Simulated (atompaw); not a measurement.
## Run report: Zr, pseudopotential generation

System: zirconium (Zr, Z = 40), core [Kr], reference valence 4d2 5s2 5p0, valence charge 4.
Method: PAW (atompaw) potential, PBEsol, scalar-relativistic, made with atompaw 4.2.0.5.

## The input
```
Zr 40
GGA-PBESOL scalarrelativistic loggrid 1500 logderivrange -2 5 176
5 5 4 0 0 0
5 1 0
4 2 2
0 0 0
c
c
c
c
v
c
c
c
v
c
v
2
2.94 2.80 2.60 2.46
y
0.75
n
y
1.8
n
y
0.15
n
custom rrkj vanderbiltortho sinc
3 1 ultrasoft
2.94
2.94
2.94
2.94
2.94
2.46
```

The lines that ask for output files, and the closing END, are left off the end of the input.

Hardware: 1 CPU thread, shared host.

Command:
```bash
atompaw < Zr.input > Zr.log
```

## Output
```
 Completed calculations for Zr (AE)

 Exchange-correlation type: GGA, Perdew-Burke-Ernzerhof modified (PBEsol)

 Radial integration grid is logarithmic
 r0 =   2.1400192E-04 h =   8.5600766E-03   n =      1500 rmax =   8.0000000E+01

 Scalar relativistic calculation

 AEatom converged in  33 iterations
   nz     =  40.00
   delta  =       2.533949506417E-15

 All Electron Orbital energies:
  n  l      occupancy      energy
  1  0      2.0000000E+00 -1.3092596E+03
  2  0      2.0000000E+00 -1.8142083E+02
  3  0      2.0000000E+00 -2.9711213E+01
  4  0      2.0000000E+00 -4.0024329E+00
  5  0      2.0000000E+00 -3.2816181E-01
  2  1      6.0000000E+00 -1.6181789E+02
  3  1      6.0000000E+00 -2.3326787E+01
  4  1      6.0000000E+00 -2.3835040E+00
  5  1      0.0000000E+00 -1.0682793E-01
  3  2      1.0000000E+01 -1.2840028E+01
  4  2      2.0000000E+00 -2.6545807E-01

 Total energy
   Total                    :    -7192.96600708373353

 ---
 Completed calculations for Zr (SC)

 Exchange-correlation type: GGA, Perdew-Burke-Ernzerhof modified (PBEsol)

 Radial integration grid is logarithmic
 r0 =   2.1400192E-04 h =   8.5600766E-03   n =      1500 rmax =   8.0000000E+01

 Scalar relativistic calculation

 SCatom converged in   2 iterations
   nz     =  40.00
   delta  =       5.504014189415E-17

 Valence Electron Orbital energies:
  n  l      occupancy      energy
   5  0      2.0000000E+00 -3.2816181E-01
   5  1      0.0000000E+00 -1.0682793E-01
   4  2      2.0000000E+00 -2.6545807E-01

 Total energy
   Total                    :    -7192.96600708363439
   Valence                  :     -226.42906473073347

 PAW parameters:
       lmax =            2
         rc =    2.9633713398897297
        irc =         1115
   rc_shape =    2.8150029809591417
    rc_vloc =    2.6062607790047849
    rc_core =    2.4757707335912262
   Vloc: Non norm-conserving form with l= 3;e=   1.0000E+00
   Projector type: RRKJ pseudization + Vanderbilt ortho.
   Sinc^2 compensation charge shape zeroed at   2.8150E+00

 Number of basis functions     6
 No.   n  nodes  l      Energy         Cp coeff         Occ
  1    5    4    0   -0.3281618E+00  0.1116680E+03  0.2000000E+01
  2  999    5    0    0.7500000E+00  0.6049488E+01  0.0000000E+00
  3    5    3    1   -0.1068279E+00  0.1096946E+03  0.0000000E+00
  4  999    4    1    0.1800000E+01  0.1052481E+01  0.0000000E+00
  5    4    1    2   -0.2654581E+00 -0.1401564E+02  0.2000000E+01
  6  999    2    2    0.1500000E+00 -0.1443461E-02  0.0000000E+00

 Eigenvalues of overlap operator (in the basis of projectors):
    1        5.21262090E-04
    2        1.72655798E-01
    3        2.18513536E-01
    4        3.54660300E+01
    5        2.03107204E+02
    6        4.99932625E+02

 Orbital leakage outside PAW augmentation regions
   orb  is_core?  %out_of_sphere
   1 0    T           0.00
   2 0    T           0.00
   3 0    T           0.00
   4 0    T           0.16
   5 0    F          69.41
   2 1    T          -0.00
   3 1    T           0.00
   4 1    T           0.83
   5 1    F          89.27
   3 2    T           0.00
   4 2    F          22.65

 Summary of PAW energies
   Total valence energy     :   -226.42907710691443
   Smooth energy            :      2.12570580440213
   One center               :   -228.55478291131658
   Smooth kinetic           :      2.84220018886791
   Vloc energy              :     -0.69724169102573
   Smooth exch-corr         :     -3.32149002718960
   One-center xc            :   -220.30757787680486
```

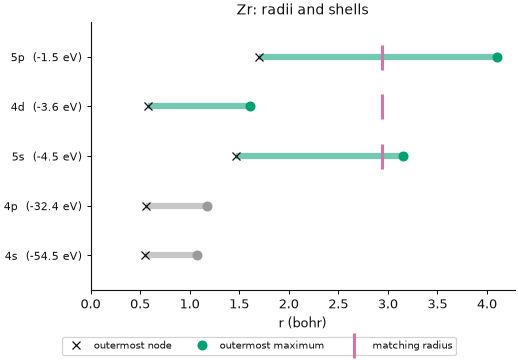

**Figure 1.** Outer shells of the all-electron reference atom: each bar runs from the outermost node (or the nucleus) to the outermost maximum of u(r); the tick is the radius chosen for the pseudo-wave. Shells without a tick have no pseudo-wave of their own. Levels, nodes and maxima are from ld1.x, scalar-relativistic.

- Radii against the shells: 5s: 2.94 bohr, between node and maximum; 4d: 2.94 bohr, outside the maximum; 5p: 2.94 bohr, between node and maximum.

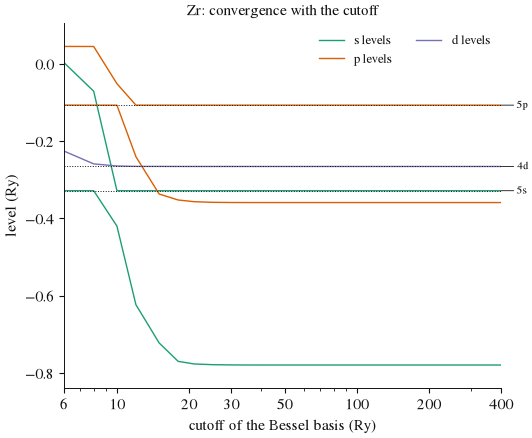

**Figure 2.** The pseudo-atom Hamiltonian at the reference potential is diagonalised in spherical Bessel functions (20 bohr box) up to the cutoff. Curves: the lowest levels of each channel that holds a bound state. Dotted lines: the all-electron valence levels.

- Ghost states: below the valence levels: s at -10.6 eV, p at -4.9 eV. A ghost is a state of the pseudo-atom that lies below a valence level of its channel, or is bound in a channel without one, and matches no all-electron valence level; bound levels above the valence ones can be real empty states. In Ry: s -0.78, p -0.36.
- All-electron valence levels: 5s: -0.33 Ry; 5p: -0.11 Ry; 4d: -0.27 Ry.
- Onset of the ghost: the lowest s curve lies clearly below the lowest valence level of its channel from about 10 Ry on and ends at -0.78 Ry.

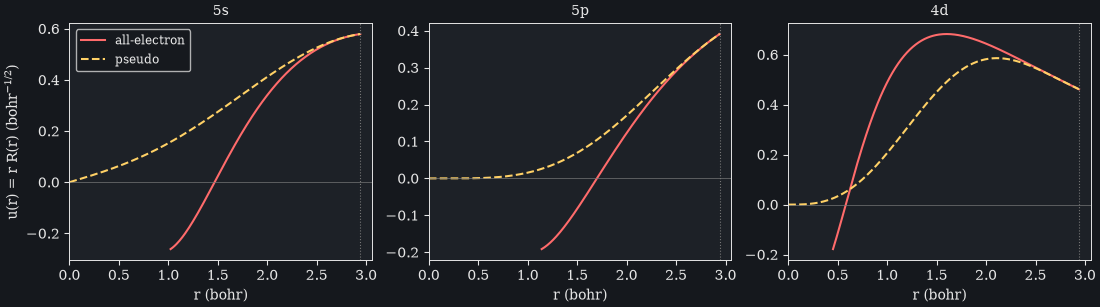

**Figure 3.** All-electron valence functions (solid) with their pseudo partners (dashed). Dotted lines mark the matching radii. The innermost oscillations of some all-electron curves aren't drawn. Pseudo-waves: 5s has no node; 5p has no node; 4d has no node.

## Key numbers

- outcome: generated, with a ghost state
- cutoffs needed: 10 Ry and 12 Ry (the cutoffs, on a coarse ladder, from which the occupation-weighted sum of valence levels, in a spherical-Bessel basis at the reference potential, stays within 10 and 1 mRy of its value at 400 Ry); ghost states and empty shells don't enter this sum
- ghost test: ghost states below the valence levels: s at -10.6 eV, p at -4.9 eV (spherical-Bessel basis up to 400 Ry, 20 bohr box)
- lowest eigenvalue of the overlap operator S in a Bessel basis (separate test): 0.45 (d channel)
- overlap eigenvalues printed by atompaw (projector basis): 0.000521, 0.173, 0.219, 35.5, 203, 500
- share of each valence orbital outside the PAW sphere: 5s 69 %, 5p 89 %, 4d 23 %
- range over which the phases arctan(r u′/u) at the test radius agree within 0.05 rad (a looser test near the poles than one of phase shifts): d: up to about 1.4 Ry; s: not judged, the stored energies step over a narrow level; p: not judged, the stored energies step over a narrow level
- valence energy, all-electron and PAW: −226.4291 and −226.4291 Ry
- wall time: 8.1 s

## Notes

The potential has a bound ghost state, so it can't be used as it stands.
